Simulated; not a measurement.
# CO on Pd(111): change of the work function, part 2 of 6

Aim: the work function of Pd(111) at several coverages of CO (fcc site), and the dipole that each adsorbate carries.

Plane-wave DFT, PBE-D3(BJ), built-in PAW.

So far, work function, upper face (eV): step 2 (the clean slab) 5.25.

### Step 3. The covered slab, k-mesh 4×4×1, coverage 0.111 ML

System of this step: CO/Pd(111). The cell holds 38 atoms: 36 Pd, 1 C and 1 O. Its edges and angles: a = 8.252 Å, b = 8.252 Å, c = 27.369 Å, α = 90.0°, β = 90.0°, γ = 60.0°. Vacuum lies along c.

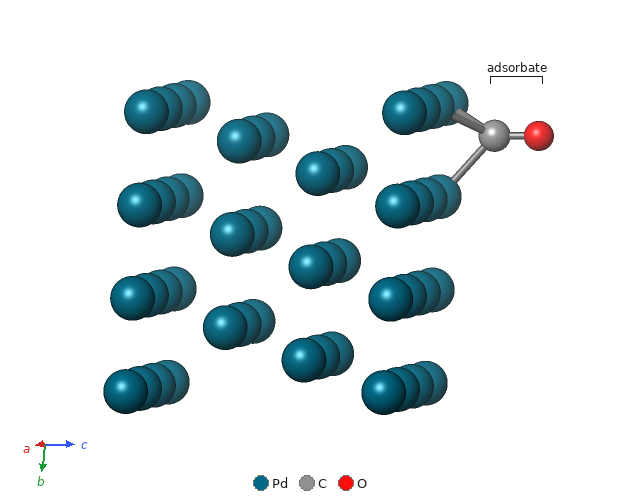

The cell of this step (palladium blue, carbon grey, oxygen red). Bonds to atoms that aren't drawn are left out. Some periodic images of atoms are drawn too.

The clean slab as it ended is repeated in the plane and the adsorbate is set on one face; the cell's size fixes the coverage, and the k-mesh shrinks with it to keep the sampling density about even. Adsorbate and upper layers relax, since the dipole depends on the height.

Contents of input.yaml:

```yaml
crystal:
  lattice:
    - [8.2519361365, 0.0, 0.0]
    - [4.1259680682, 7.1463863246, 0.0]
    - [0.0, 0.0, 27.3685838625]
  atoms:
    - { symbol: Pd, position: [0.0, 0.0, 0.3288441976] }
    - { symbol: Pd, position: [0.1111111111, 0.1111111111, 0.4109051679] }
    - { symbol: Pd, position: [0.2222222222, 0.2222222222, 0.4928521143] }
    - { symbol: Pd, position: [0.0, 0.0, 0.5758164] }
    - { symbol: Pd, position: [0.0, 0.3333333333, 0.3288441976] }
    - { symbol: Pd, position: [0.1111111111, 0.4444444444, 0.4109051679] }
    - { symbol: Pd, position: [0.2222222222, 0.5555555556, 0.4928521143] }
    - { symbol: Pd, position: [0.0, 0.3333333333, 0.5758164] }
    - { symbol: Pd, position: [0.0, 0.6666666667, 0.3288441976] }
    - { symbol: Pd, position: [0.1111111111, 0.7777777778, 0.4109051679] }
    - { symbol: Pd, position: [0.2222222222, 0.8888888889, 0.4928521143] }
    - { symbol: Pd, position: [0.0, 0.6666666667, 0.5758164] }
    - { symbol: Pd, position: [0.3333333333, 0.0, 0.3288441976] }
    - { symbol: Pd, position: [0.4444444444, 0.1111111111, 0.4109051679] }
    - { symbol: Pd, position: [0.5555555556, 0.2222222222, 0.4928521143] }
    - { symbol: Pd, position: [0.3333333333, 0.0, 0.5758164] }
    - { symbol: Pd, position: [0.3333333333, 0.3333333333, 0.3288441976] }
    - { symbol: Pd, position: [0.4444444444, 0.4444444444, 0.4109051679] }
    - { symbol: Pd, position: [0.5555555556, 0.5555555556, 0.4928521143] }
    - { symbol: Pd, position: [0.3333333333, 0.3333333333, 0.5758164] }
    - { symbol: Pd, position: [0.3333333333, 0.6666666667, 0.3288441976] }
    - { symbol: Pd, position: [0.4444444444, 0.7777777778, 0.4109051679] }
    - { symbol: Pd, position: [0.5555555556, 0.8888888889, 0.4928521143] }
    - { symbol: Pd, position: [0.3333333333, 0.6666666667, 0.5758164] }
    - { symbol: Pd, position: [0.6666666667, 0.0, 0.3288441976] }
    - { symbol: Pd, position: [0.7777777778, 0.1111111111, 0.4109051679] }
    - { symbol: Pd, position: [0.8888888889, 0.2222222222, 0.4928521143] }
    - { symbol: Pd, position: [0.6666666667, 0.0, 0.5758164] }
    - { symbol: Pd, position: [0.6666666667, 0.3333333333, 0.3288441976] }
    - { symbol: Pd, position: [0.7777777778, 0.4444444444, 0.4109051679] }
    - { symbol: Pd, position: [0.8888888889, 0.5555555556, 0.4928521143] }
    - { symbol: Pd, position: [0.6666666667, 0.3333333333, 0.5758164] }
    - { symbol: Pd, position: [0.6666666667, 0.6666666667, 0.3288441976] }
    - { symbol: Pd, position: [0.7777777778, 0.7777777778, 0.4109051679] }
    - { symbol: Pd, position: [0.8888888889, 0.8888888889, 0.4928521143] }
    - { symbol: Pd, position: [0.6666666667, 0.6666666667, 0.5758164] }
    - { symbol: C, position: [0.1111111111, 0.1111111111, 0.6287714391] }
    - { symbol: O, position: [0.1111111111, 0.1111111111, 0.6711558024] }
kpoints:
  mp_grid: { grid: [4, 4, 1] }
hamiltonian:
  xc: pbe
  dispersion: d3bj
scf:
  occupations: { method: fermi_dirac, width: 0.1 }
  convergence: { dr2_threshold: 1.0e-08 }
efield:
  axis: 3
  dipole_correction: true
  ramp_position: 0.97
  ramp_width: 0.06
relax:
  f_tol: 0.02
  max_steps: 60
  constraints:
    - { sites: [0, 1, 4, 5, 8, 9, 12, 13, 16, 17, 20, 21, 24, 25, 28, 29, 32, 33] }
output:
  bader: true
  write_potential: true
  write_density: true
  volumetric_format: npy
```

Launch:

```console
$ dft run input.yaml --threads 4 --pin off --max-ram 12288MiB --backend cpu --events-out ev --progress --plain --runs-dir out
```

Numbers of over 12 decimals in the logs are rounded to 6 here.

The program printed:

```text
[...]
Crystal: 38 atoms, lattice volume = 1613.967 Å³
Basis set: ecut = 420 eV, 31573 PW (Γ), exchange–correlation on 120×120×384 points (8 copies of the dense FFT grid, shifted against one another)
Bands: 395, of which v1, the nominal top of the filled ones, is band 329 counted from 1 (328 counted from 0)
Symmetry: 6 space group operations
[...]
k-points: 4 of 16 (time reversal used)
[...]
SCF iter   1: F=—  HF=-251850.794278 eV  |F-HF|=—  |Δ(HF+E_count)|=         —  Δρ=9.08e-3  dr2=8.82e0  ethr=1.77e-3  p=-0.173 e·Å  D=-1.94e-2 V/Å  ΔV_dip=0.53 eV  dr2_dipole=1.04e-1  V_vac-E_F(+/−)=5.43/4.90 eV  ⟨swp⟩=7.2  Hψ=6914  notcnv=0  defer=88
[...]
SCF iter  14: F=-251850.542729 eV  HF=-251850.542729 eV  |F-HF|=2.07e-8  |Δ(HF+E_count)|=   5.42e-8  Δρ=3.89e-7  dr2=5.52e-9  ethr=1.52e-12  p=-0.120 e·Å  D=-1.35e-2 V/Å  ΔV_dip=0.37 eV  dr2_dipole=3.88e-10  V_vac-E_F(+/−)=5.60/5.23 eV  ⟨swp⟩=8.2  Hψ=9248  notcnv=0
SCF 1 converged in 14 iterations: F = -251850.542729 eV  dr2 = 5.52e-9
[...]
relax step   1: F+E_penalty+E_count = -251850.54272910 eV  Δ(F+E_penalty+E_count) = +0.000e0 eV  max|allowed force component| = 2.247e0 eV/Å  Δτ_max = 0.0000 Å  (14 SCF iters, accepted)
[...]
SCF iter  12: F=-251850.632320 eV  HF=-251850.632320 eV  |F-HF|=2.74e-8  |Δ(HF+E_count)|=   6.14e-8  Δρ=5.28e-7  dr2=8.09e-9  ethr=1.52e-12  p=-0.143 e·Å  D=-1.60e-2 V/Å  ΔV_dip=0.44 eV  dr2_dipole=2.02e-11  V_vac-E_F(+/−)=5.67/5.24 eV  ⟨swp⟩=7.8  Hψ=9722  notcnv=0
SCF 2 converged in 12 iterations: F = -251850.632320 eV  dr2 = 8.09e-9
[...]
relax step   2: F+E_penalty+E_count = -251850.63231994 eV  Δ(F+E_penalty+E_count) = -8.959e-2 eV  max|allowed force component| = 1.277e0 eV/Å  Δτ_max = 0.0742 Å  (12 SCF iters, accepted)
SCF iter   1: F=—  HF=-251850.679999 eV  |F-HF|=—  |Δ(HF+E_count)|=         —  Δρ=3.81e-3  dr2=1.07e-1  ethr=1.97e-4  p=-0.143 e·Å  D=-1.60e-2 V/Å  ΔV_dip=0.44 eV  dr2_dipole=2.56e-3  V_vac-E_F(+/−)=5.67/5.24 eV  ⟨swp⟩=3.8  Hψ=4066  notcnv=0  defer=131
[...]
SCF iter  12: F=-251850.663408 eV  HF=-251850.663408 eV  |F-HF|=1.63e-8  |Δ(HF+E_count)|=   3.57e-8  Δρ=3.64e-7  dr2=4.24e-9  ethr=1.52e-12  p=-0.162 e·Å  D=-1.81e-2 V/Å  ΔV_dip=0.50 eV  dr2_dipole=4.28e-12  V_vac-E_F(+/−)=5.73/5.24 eV  ⟨swp⟩=8.2  Hψ=9415  notcnv=0
SCF 3 converged in 12 iterations: F = -251850.663408 eV  dr2 = 4.24e-9
[...]
relax step   3: F+E_penalty+E_count = -251850.66340845 eV  Δ(F+E_penalty+E_count) = -3.109e-2 eV  max|allowed force component| = 3.985e-1 eV/Å  Δτ_max = 0.1017 Å  (12 SCF iters, accepted)
[...]
relax step   4: F+E_penalty+E_count = -251850.66933049 eV  Δ(F+E_penalty+E_count) = -5.922e-3 eV  max|allowed force component| = 1.526e-1 eV/Å  Δτ_max = 0.0237 Å  (10 SCF iters, accepted)
SCF iter   1: F=—  HF=-251850.667094 eV  |F-HF|=—  |Δ(HF+E_count)|=         —  Δρ=8.13e-5  dr2=8.70e-5  ethr=4.64e-8  p=-0.163 e·Å  D=-1.83e-2 V/Å  ΔV_dip=0.50 eV  dr2_dipole=2.29e-6  V_vac-E_F(+/−)=5.74/5.24 eV  ⟨swp⟩=4.5  Hψ=3422  notcnv=0  defer=146
[...]
SCF iter   8: F=-251850.669483 eV  HF=-251850.669483 eV  |F-HF|=6.69e-9  |Δ(HF+E_count)|=   3.15e-8  Δρ=1.73e-7  dr2=1.00e-9  ethr=1.52e-12  p=-0.161 e·Å  D=-1.81e-2 V/Å  ΔV_dip=0.49 eV  dr2_dipole=4.76e-11  V_vac-E_F(+/−)=5.73/5.24 eV  ⟨swp⟩=8.0  Hψ=8901  notcnv=0
SCF 5 converged in 8 iterations: F = -251850.669483 eV  dr2 = 1.00e-9
relax step   5: F+E_penalty+E_count = -251850.66948301 eV  Δ(F+E_penalty+E_count) = -1.525e-4 eV  max|allowed force component| = 1.420e-3 eV/Å  Δτ_max = 0.0010 Å  (8 SCF iters, accepted)
NSCF: frozen V_eff on 4 k-points
[...]
SCF converged after 8 iterations
Free energy (F): -251850.669483 eV
[...]
Internal energy: -251848.332118 eV  (E = F + TS)
E sigma→0 (E₀):  -251849.500800 eV
Entropy (-TS):   -2.337365 eV (-61.510 meV/atom)
Fermi energy:    2.970504 eV
Dipole field:    D = -0.018076 V/Å  (p = -0.161225 e·Å, saw-weighted, corrected)
Work function:   Φ+ = 5.7308 eV   Φ− = 5.2361 eV
[...]
--- Forces (eV/Å), atoms counted from 1 ---
  atom   1  Pd    -0.00009482    -0.00005474    -0.13388838
  atom   2  Pd    -0.00000000     0.00000000     0.22802230
  atom   3  Pd    -0.00083298    -0.00048092     0.00141990
  atom   4  Pd    -0.00001441    -0.00000832     0.00051676
  atom   5  Pd    -0.00000000     0.00010949    -0.13388838
  atom   6  Pd    -0.03492815    -0.00044585     0.14849400
  atom   7  Pd     0.00008868    -0.00005120    -0.00017104
  atom   8  Pd    -0.00000000     0.00001664     0.00051676
  atom   9  Pd     0.01725701    -0.00996334    -0.13513642
  atom  10  Pd    -0.01707795     0.03047159     0.14849400
  atom  11  Pd    -0.00000000     0.00096184     0.00141990
  atom  12  Pd     0.00055410    -0.00031991    -0.00040620
  atom  13  Pd     0.00009482    -0.00005474    -0.13388838
  atom  14  Pd    -0.01785019    -0.03002574     0.14849400
  atom  15  Pd    -0.00000000     0.00010239    -0.00017104
  atom  16  Pd     0.00001441    -0.00000832     0.00051676
  atom  17  Pd     0.00788226     0.00455083    -0.14552907
  atom  18  Pd    -0.00000000     0.00000000     0.11727227
  atom  19  Pd    -0.00008868    -0.00005120    -0.00017104
  atom  20  Pd    -0.00057162    -0.00033003    -0.00036947
  atom  21  Pd     0.00000000    -0.00910165    -0.14552907
  atom  22  Pd     0.01707795     0.03047159     0.14849400
  atom  23  Pd    -0.00030897     0.00017838    -0.00068260
  atom  24  Pd    -0.00000000     0.00066005    -0.00036947
  atom  25  Pd    -0.00000000     0.01992668    -0.13513642
  atom  26  Pd     0.01785019    -0.03002574     0.14849400
  atom  27  Pd     0.00083298    -0.00048092     0.00141990
  atom  28  Pd    -0.00000000     0.00063982    -0.00040620
  atom  29  Pd    -0.00788226     0.00455083    -0.14552907
  atom  30  Pd     0.03492815    -0.00044585     0.14849400
  atom  31  Pd     0.00000000    -0.00035676    -0.00068260
  atom  32  Pd     0.00057162    -0.00033003    -0.00036947
  atom  33  Pd    -0.01725701    -0.00996334    -0.13513642
  atom  34  Pd     0.00000000     0.00000000     0.00715963
  atom  35  Pd     0.00030897     0.00017838    -0.00068260
  atom  36  Pd    -0.00055410    -0.00031991    -0.00040620
  atom  37  C     -0.00000000     0.00000000    -0.00075015
  atom  38  O      0.00000000     0.00000000     0.00006740
  max |Σ_I F_I| component: 4.10e-6 eV/Å
--- Band table (eV) ---
  k-point 0: bands = [... 325 lower, 2.6547, 2.7138, 2.7138, 2.7317, 2.7372, 2.7844, 2.7844, 2.7990, ... 62 higher]
  k-point 1: bands = [... 325 lower, 2.8148, 2.8282, 2.8477, 2.8611, 2.9157, 2.9559, 2.9634, 2.9711, ... 62 higher]
  k-point 2: bands = [... 325 lower, 2.9121, 2.9325, 2.9345, 2.9941, 3.0256, 3.0978, 3.0988, 3.1219, ... 62 higher]
  k-point 3: bands = [... 325 lower, 2.9270, 2.9444, 2.9657, 2.9719, 2.9881, 3.0057, 3.0330, 3.1226, ... 62 higher]
--- Relaxed structure (5 steps of the walk, 5 accepted, 0 SCFs on fresh bases) ---
  F+E_penalty+E_count = -251850.66948301 eV   max|allowed force component| = 1.420e-3 eV/Å
  atoms:
    - { symbol: Pd, position: [1.1111098030925776e-11, 1.1111098030925776e-11, 0.328844] }
    - { symbol: Pd, position: [0.111111, 0.111111, 0.410905] }
    - { symbol: Pd, position: [0.222087, 0.222087, 0.493218] }
    - { symbol: Pd, position: [-0.00112133, -0.00112133, 0.578408] }
    - { symbol: Pd, position: [1.1111084274872951e-11, 0.333333, 0.328844] }
    - { symbol: Pd, position: [0.111111, 0.444444, 0.410905] }
    - { symbol: Pd, position: [0.222035, 0.555649, 0.492647] }
    - { symbol: Pd, position: [-0.00112133, 0.335576, 0.578408] }
    - { symbol: Pd, position: [-2.2222224060897133e-11, 0.666667, 0.328844] }
    - { symbol: Pd, position: [0.111111, 0.777778, 0.410905] }
    - { symbol: Pd, position: [0.222087, 0.889159, 0.493218] }
    - { symbol: Pd, position: [0.00011889, 0.666607, 0.575849] }
    - { symbol: Pd, position: [0.333333, 1.1111098030925776e-11, 0.328844] }
    - { symbol: Pd, position: [0.444444, 0.111111, 0.410905] }
    - { symbol: Pd, position: [0.555649, 0.222035, 0.492647] }
    - { symbol: Pd, position: [0.335576, -0.00112133, 0.578408] }
    - { symbol: Pd, position: [0.333333, 0.333333, 0.328844] }
    - { symbol: Pd, position: [0.444444, 0.444444, 0.410905] }
    - { symbol: Pd, position: [0.555649, 0.555649, 0.492647] }
    - { symbol: Pd, position: [0.334612, 0.334612, 0.575583] }
    - { symbol: Pd, position: [0.333333, 0.666667, 0.328844] }
    - { symbol: Pd, position: [0.444444, 0.777778, 0.410905] }
    - { symbol: Pd, position: [0.554847, 0.889243, 0.493254] }
    - { symbol: Pd, position: [0.334612, 0.664110, 0.575583] }
    - { symbol: Pd, position: [0.666667, -2.2222238060419916e-11, 0.328844] }
    - { symbol: Pd, position: [0.777778, 0.111111, 0.410905] }
    - { symbol: Pd, position: [0.889159, 0.222087, 0.493218] }
    - { symbol: Pd, position: [0.666607, 0.00011889, 0.575849] }
    - { symbol: Pd, position: [0.666667, 0.333333, 0.328844] }
    - { symbol: Pd, position: [0.777778, 0.444444, 0.410905] }
    - { symbol: Pd, position: [0.889243, 0.554847, 0.493254] }
    - { symbol: Pd, position: [0.664110, 0.334612, 0.575583] }
    - { symbol: Pd, position: [0.666667, 0.666667, 0.328844] }
    - { symbol: Pd, position: [0.777778, 0.777778, 0.410905] }
    - { symbol: Pd, position: [0.889243, 0.889243, 0.493254] }
    - { symbol: Pd, position: [0.666607, 0.666607, 0.575849] }
    - { symbol: C, position: [0.111111, 0.111111, 0.625780] }
    - { symbol: O, position: [0.111111, 0.111111, 0.669017] }
--- Bader charges: 38 sites ---
  site symbol  charge [e]  shift [e]
     0     Pd     -0.0325     0.0000
     1     Pd      0.0313     0.0000
     2     Pd      0.0218     0.0000
     3     Pd      0.0675     0.0023
     4     Pd     -0.0325     0.0000
     5     Pd      0.0333     0.0000
     6     Pd      0.0300     0.0000
     7     Pd      0.0675     0.0023
     8     Pd     -0.0276     0.0000
     9     Pd      0.0333     0.0000
    10     Pd      0.0218     0.0000
    11     Pd     -0.0373     0.0000
    12     Pd     -0.0325     0.0000
    13     Pd      0.0333     0.0000
    14     Pd      0.0300     0.0000
    15     Pd      0.0675     0.0023
    16     Pd     -0.0334     0.0000
    17     Pd      0.0333     0.0000
    18     Pd      0.0300     0.0000
    19     Pd     -0.0220     0.0000
    20     Pd     -0.0334     0.0000
    21     Pd      0.0333     0.0000
    22     Pd      0.0092     0.0000
    23     Pd     -0.0220     0.0000
    24     Pd     -0.0276     0.0000
    25     Pd      0.0333     0.0000
    26     Pd      0.0218     0.0000
    27     Pd     -0.0373     0.0000
    28     Pd     -0.0334     0.0000
    29     Pd      0.0333     0.0000
    30     Pd      0.0092     0.0000
    31     Pd     -0.0220     0.0000
    32     Pd     -0.0276     0.0000
    33     Pd      0.0277     0.0000
    34     Pd      0.0092     0.0000
    35     Pd     -0.0373     0.0000
    36      C      0.8293     0.0026
    37      O     -1.0486     0.0042
  estimated error of the sums over rays = 5.6e-4 e
```

Wall time 11 min (4 threads of Arm Neoverse V2, shared host); peak memory 8.5 GiB; 32 min of CPU time.

Relaxation path:

```csv
step,energy less that of the first step (eV),largest force component (eV/Å)
1,0.0000,2.2473
2,-0.0896,1.2774
3,-0.1207,0.3985
4,-0.1266,0.1526
5,-0.1268,0.0014
```

The run keeps the 6 symmetry operations that it works with, so distortions that break them were not tested.

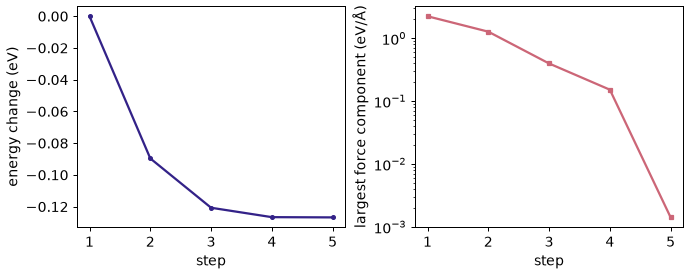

Energy and largest force along the relaxation.

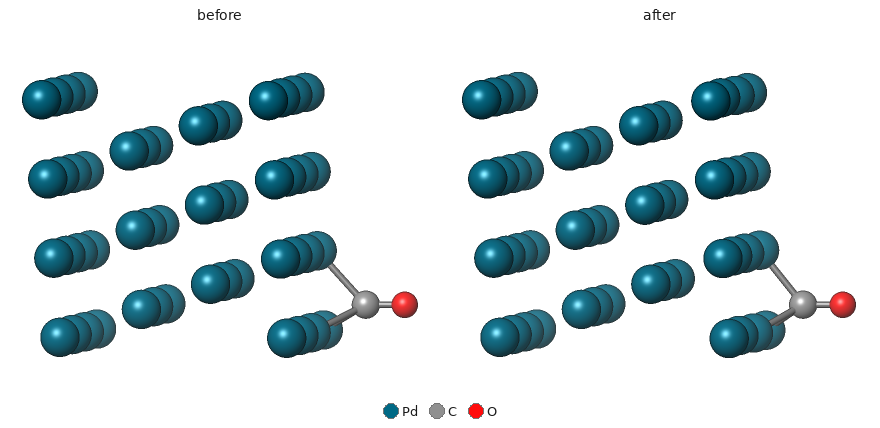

Before and after, at one scale. Bonds to atoms that aren't drawn are left out.

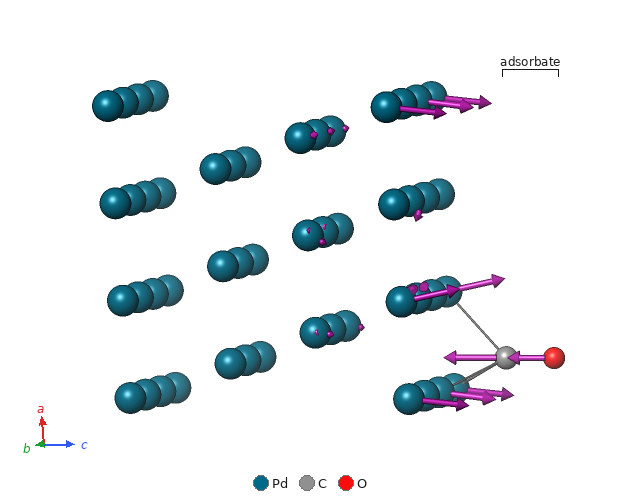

Displacements in the relaxation, exaggerated; the longest in the cell stands for 0.08 Å. Bonds to atoms that aren't drawn are left out. Some periodic images of atoms are drawn too.

The atoms that moved most (Å):

```csv
atom,dx,dy,dz,length
C37,0.000,0.000,-0.082,0.082
Pd4,-0.014,-0.008,0.071,0.073
Pd16,0.014,-0.008,0.071,0.073
Pd8,0.000,0.016,0.071,0.073
O38,0.000,0.000,-0.059,0.059
Pd24,0.000,-0.018,-0.006,0.019
Pd32,-0.016,0.009,-0.006,0.019
Pd20,0.016,0.009,-0.006,0.019
```

The relaxed structure:

```cif
data_structure
_symmetry_space_group_name_H-M 'P 1'
_symmetry_Int_Tables_number 1
_cell_length_a 8.2519
_cell_length_b 8.2519
_cell_length_c 27.3686
_cell_angle_alpha 90.000
_cell_angle_beta 90.000
_cell_angle_gamma 60.000
_cell_volume 1613.97
loop_
_atom_site_label
_atom_site_type_symbol
_atom_site_fract_x
_atom_site_fract_y
_atom_site_fract_z
_atom_site_occupancy
Pd1 Pd 0.00000 0.00000 0.32884 1
Pd2 Pd 0.11111 0.11111 0.41091 1
Pd3 Pd 0.22209 0.22209 0.49322 1
Pd4 Pd 0.99888 0.99888 0.57841 1
Pd5 Pd 0.00000 0.33333 0.32884 1
Pd6 Pd 0.11111 0.44444 0.41091 1
Pd7 Pd 0.22204 0.55565 0.49265 1
Pd8 Pd 0.99888 0.33558 0.57841 1
Pd9 Pd 0.00000 0.66667 0.32884 1
Pd10 Pd 0.11111 0.77778 0.41091 1
Pd11 Pd 0.22209 0.88916 0.49322 1
Pd12 Pd 0.00012 0.66661 0.57585 1
Pd13 Pd 0.33333 0.00000 0.32884 1
Pd14 Pd 0.44444 0.11111 0.41091 1
Pd15 Pd 0.55565 0.22204 0.49265 1
Pd16 Pd 0.33558 0.99888 0.57841 1
Pd17 Pd 0.33333 0.33333 0.32884 1
Pd18 Pd 0.44444 0.44444 0.41091 1
Pd19 Pd 0.55565 0.55565 0.49265 1
Pd20 Pd 0.33461 0.33461 0.57558 1
Pd21 Pd 0.33333 0.66667 0.32884 1
Pd22 Pd 0.44444 0.77778 0.41091 1
Pd23 Pd 0.55485 0.88924 0.49325 1
Pd24 Pd 0.33461 0.66411 0.57558 1
Pd25 Pd 0.66667 0.00000 0.32884 1
Pd26 Pd 0.77778 0.11111 0.41091 1
Pd27 Pd 0.88916 0.22209 0.49322 1
Pd28 Pd 0.66661 0.00012 0.57585 1
Pd29 Pd 0.66667 0.33333 0.32884 1
Pd30 Pd 0.77778 0.44444 0.41091 1
Pd31 Pd 0.88924 0.55485 0.49325 1
Pd32 Pd 0.66411 0.33461 0.57558 1
Pd33 Pd 0.66667 0.66667 0.32884 1
Pd34 Pd 0.77778 0.77778 0.41091 1
Pd35 Pd 0.88924 0.88924 0.49325 1
Pd36 Pd 0.66661 0.66661 0.57585 1
C37 C 0.11111 0.11111 0.62578 1
O38 O 0.11111 0.11111 0.66902 1
```

Numbers from this step:

- energy at zero smearing: -251849.5008 eV
- work function, upper face: 5.731 eV
- work function, lower face: 5.236 eV
- dipole along the normal: -0.1612 e·Å
- step between the vacuum levels: 0.4947 eV

Running mean over 2.246 Å of the planar mean; the ramp of the sawtooth is left out. Electron's electrostatic potential energy less the Fermi level against z:

```csv
z (Å),electron's electrostatic potential energy less the Fermi level (eV)
4,5.24
6,5.18
8,-3.12
10,-8.50
12,-8.62
14,-8.39
16,-8.35
18,3.96
20,5.68
22,5.73
24,5.73
```

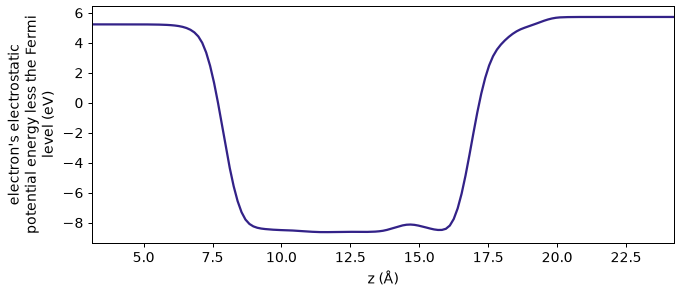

Electron's electrostatic potential energy less the Fermi level, plotted against z.

The relaxation took 5 steps and lowered the energy by 0.13 eV; the largest force on the free atoms ends at 0.0014 eV/Å.

The covered face has 5.73 eV, +0.48 eV against the clean one; the bare back face has moved by -0.00 eV, a measure of how thin the slab is.

(Part 2 of 6 ends here.)

[Logs are printed without paths, hosts, clocks, repeated set-up lines and the standing remarks that a program may print on its own settings, such as how far it seeks lower states.]

[Hosts, paths, dates, database ids (printed as entryN), source tags and the programs' standing remarks are cut or masked in the printed files.]

[Maps of the electrostatic potential energy from the program leave out the sawtooth potential of an applied field or a dipole correction, so their vacuum need not be flat; planar profiles and work functions include it.]
